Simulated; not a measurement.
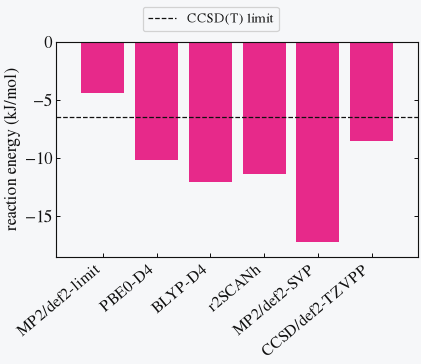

Electronic reaction energy of C₂H₅BBrCl (CCB(Cl)Br) + HCl (Cl) → C₂H₅BCl₂ (CCB(Cl)Cl) + HBr (Br) (SMILES in brackets) at several levels (functionals in def2-TZVPP unless a basis is named), isolated molecules at PBE0-D4 triple-zeta geometries, minima by their frequencies, no zero-point or thermal terms. The line is frozen-core CCSD(T) at the basis limit (MP2 extrapolated from triple and quadruple zeta, plus CCSD(T) less MP2 in a smaller set). No dispersion term is added to r2SCANh. The distance of MP2/def2-SVP and CCSD/def2-TZVPP to the limit includes basis error.

> What range do the values span, the line included?

From −17.2 kJ/mol (MP2/def2-SVP) to −4.4 kJ/mol (MP2/def2-limit).

> Give the values.

```csv
level,kJ/mol,less CCSD(T) limit
MP2/def2-limit,−4.4,2.0
PBE0-D4,−10.2,−3.7
BLYP-D4,−12.1,−5.6
r2SCANh,−11.4,−4.9
MP2/def2-SVP,−17.2,−10.7
CCSD/def2-TZVPP,−8.6,−2.1
CCSD(T) limit,−6.5,0.0
```

Caveats: no scalar relativity up to krypton; outer-core shells are correlated without core-valence functions, which makes the correlated values less sure; one conformer of each flexible molecule.
